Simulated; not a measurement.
# Tunnelling decay and corrugation (ordered overlayer): Cu(111)-(√3×√3)R30°-Na, top site; Cu(111)-(√3×√3)R30°-F, bridge site; and others

A simple barrier model says that the current falls as exp(−2κz) with κ = 0.512 √φ (Å⁻¹, φ in eV). How well does that hold over real surfaces, and how fast does atomic contrast fade as the tip draws back?

Set-up. Plane waves with PAW datasets (the program's set soft_2), functional as listed; relaxed slabs, Tersoff-Hamann images of the filled states within the window listed under the Fermi level. κ is fitted to the planar mean between 3 and 5 Å over the top atom; the model's barrier is the work function plus half the window. A setpoint is the mean density at the height named.

What came out:

```
                                            surface  functional  work function (eV)  window (eV)  κ, model (Å⁻¹)  κ, fitted (Å⁻¹)  near setpoint (Å): corrugation (Å)  far setpoint (Å): corrugation (Å)
                   Cu(111)-(√3×√3)R30°-Na, top site         PBE                2.29         0.30            0.80             0.70                            3: 0.123                         4.5: 0.040
                         Pd(111)-(2x2)-Ag, hcp site         PBE                3.88         0.50            1.04             1.07                            3: 0.871                           5: 0.318
                      Pb(100)-(2x1)-Co, hollow site  PBE-D3(BJ)                3.88         0.30            1.03             1.09                          2.5: 0.533                           4: 0.143
Nb(110)-(rectangular two-atom cell)-Br, hollow site  PBE-D3(BJ)                3.88         0.20            1.02             1.14                            3: 0.359                           5: 0.155
                   Mg(0001)-(√3×√3)R30°-H, top site      PBEsol                4.75         0.50            1.15             1.29                          2.5: 0.624                           4: 0.411
                    Cu(111)-(√3×√3)R30°-H, hcp site         PBE                4.78         0.30            1.14             1.23                            3: 0.152                           5: 0.053
                        Ru(0001)-(2x2)-Cl, hcp site      r2SCAN                4.87         0.20            1.14             1.31                            3: 0.810                         4.5: 0.622
                         Cu(100)-c(2x2)-S, top site         PBE                5.11         0.30            1.18             1.29                            3: 0.328                           5: 0.126
                      Ni(100)-c(2x2)-N, hollow site         PBE                5.15         0.50            1.19             1.48                            3: 0.816                           5: 0.475
                 Cu(111)-(√3×√3)R30°-F, bridge site         PBE                5.99         0.40            1.28             1.35                            3: 0.426                         4.5: 0.217
```

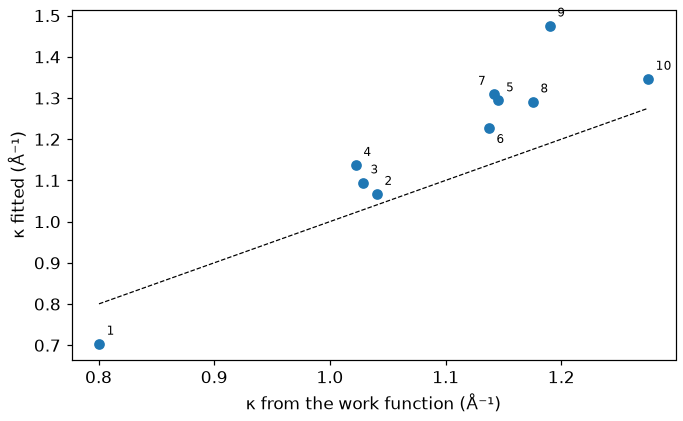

Fitted against model decay constants; points are numbered as the table's rows, and the dashed line marks equality.

What this shows: The fitted κ is 0.87 to 1.24 times the model's, and larger in 9 of 10. Momentum along the surface adds to κ² and raises it, while a barrier that has not reached its full height this near the surface lowers it. Worked for Cu(111)-(√3×√3)R30°-Na, top site: 0.512 × √(2.29 + 0.15) = 0.80 Å⁻¹; with the fitted 0.70 Å⁻¹ the current falls by exp(2 × 0.70) = 4.1 per Å. Where it is still over 0.005 Å at the far setpoint (10 rows), the corrugation falls by a factor of 1.2 to 2.4 per Å.

What the numbers leave out: The model has an s-wave tip and no forces between tip and sample. Semilocal potentials reach the vacuum level too fast, without an image tail. The surfaces are built from prototypes and need not be the stable ones; functionals, windows and heights differ between rows (the narrowest window from 0.2 eV on is taken, and runs with charge in the vacuum are left out), and rows with Cr, Mn, Fe, Co, Ni or Gd rest on one magnetic start or none. The table is a selection: not every member that was run is listed.

Measured cost of this study's runs, whether or not they are used above, on shared hosts:

| run | level | formula | atoms | k-mesh | cutoff | hardware | runs | wall time |
| --- | --- | --- | --- | --- | --- | --- | --- | --- |
| relaxation of atoms | PBE | NaCu12 | 13 | 7×7×1 | 420 eV | 4 threads of Intel Xeon 6975P-C (Granite Rapids) | 1 | 74 s |
| SCF and DOS | PBE | NaCu12 | 13 | 18×18×1 | 420 eV | 4 threads of Intel Xeon 6975P-C (Granite Rapids) | 1 | 89 s |
| relaxation of atoms | PBE | AgPd16; Cu8S; Cu12F | 9 to 17 | 6×6×1 to 8×8×1 | 420 eV | 4 threads of Arm Neoverse V2 | 3 | 93 s to 4.3 min each |
| SCF and DOS | PBE | AgPd16; Cu8S; Cu12F | 9 to 17 | 12×12×1 to 18×18×1 | 420 eV to 600 eV | 4 threads of Arm Neoverse V2 | 3 | 58 s to 6.4 min each |
| relaxation of atoms | PBE-D3(BJ), spin-polarised | CoPb8 | 9 | 4×8×1 | 420 eV | 4 threads of Arm Neoverse N1 | 1 | 13 min |
| SCF and DOS | PBE-D3(BJ), spin-polarised | CoPb8 | 9 | 10×18×1 | 420 eV | 4 threads of Arm Neoverse N1 | 1 | 11 min |
| SCF | r2SCAN, spin-polarised | CoPb8 | 9 | 10×18×1 | 500 eV | 4 threads of Arm Neoverse N1 | 1 | 36 min |
| SCF | LDA, spin-polarised | CoPb8 | 9 | 10×18×1 | 420 eV | 4 threads of Arm Neoverse N1 | 1 | 29 min |
| relaxation of atoms | PBE-D3(BJ) | Nb8Br | 9 | 6×8×1 | 420 eV | 4 threads of Intel Xeon Platinum 8259CL at 2.50GHz (Skylake/Cascade Lake) | 1 | 86 s |
| SCF and DOS | PBE-D3(BJ) | Nb8Br | 9 | 14×18×1 | 420 eV | 4 threads of Intel Xeon Platinum 8259CL at 2.50GHz (Skylake/Cascade Lake) | 1 | 2 min |
| SCF | r2SCAN | Nb8Br | 9 | 14×18×1 | 500 eV | 4 threads of Intel Xeon Platinum 8259CL at 2.50GHz (Skylake/Cascade Lake) | 1 | 4.4 min |
| SCF | RPBE | Nb8Br | 9 | 14×18×1 | 420 eV | 4 threads of Intel Xeon Platinum 8259CL at 2.50GHz (Skylake/Cascade Lake) | 1 | 86 s |
| relaxation of atoms | PBEsol | Mg12H | 13 | 6×6×1 | 420 eV | 4 threads of Intel Xeon Platinum 8375C at 2.90GHz (Ice Lake) | 1 | 17 s |
| SCF and DOS | PBEsol | Mg12H | 13 | 12×12×1 | 600 eV | 4 threads of Intel Xeon Platinum 8375C at 2.90GHz (Ice Lake) | 1 | 46 s |
| SCF | r2SCAN | Mg12H | 13 | 12×12×1 | 600 eV | 4 threads of Intel Xeon Platinum 8375C at 2.90GHz (Ice Lake) | 1 | 69 s |
| SCF | PBE | Mg12H | 13 | 12×12×1 | 600 eV | 4 threads of Intel Xeon Platinum 8375C at 2.90GHz (Ice Lake) | 1 | 42 s |
| relaxation of atoms | PBE | Cu12H | 13 | 7×7×1 | 420 eV | 4 threads of AMD EPYC 9R14 (Zen 4) | 1 | 30 s |
| SCF and DOS | PBE | Cu12H | 13 | 18×18×1 | 600 eV | 4 threads of AMD EPYC 9R14 (Zen 4) | 1 | 89 s |
| relaxation of atoms | r2SCAN | Ru16Cl | 17 | 6×6×1 | 500 eV | 4 threads of Arm Neoverse V1 | 1 | 4.2 min |
| SCF and DOS | r2SCAN | Ru16Cl | 17 | 12×12×1 | 500 eV | 4 threads of Arm Neoverse V1 | 1 | 7.8 min |
| relaxation of atoms | PBE, spin-polarised | Ni8N | 9 | 8×8×1 | 420 eV | 4 threads of Intel Xeon Platinum 8581C at 2.30GHz (Emerald Rapids) | 1 | 2.1 min |
| SCF and DOS | PBE, spin-polarised | Ni8N | 9 | 18×18×1 | 420 eV | 4 threads of Intel Xeon Platinum 8581C at 2.30GHz (Emerald Rapids) | 1 | 2 min |

[Logs are printed without paths, hosts, clocks, repeated set-up lines and the standing remarks that a program may print on its own settings, such as how far it seeks lower states.]
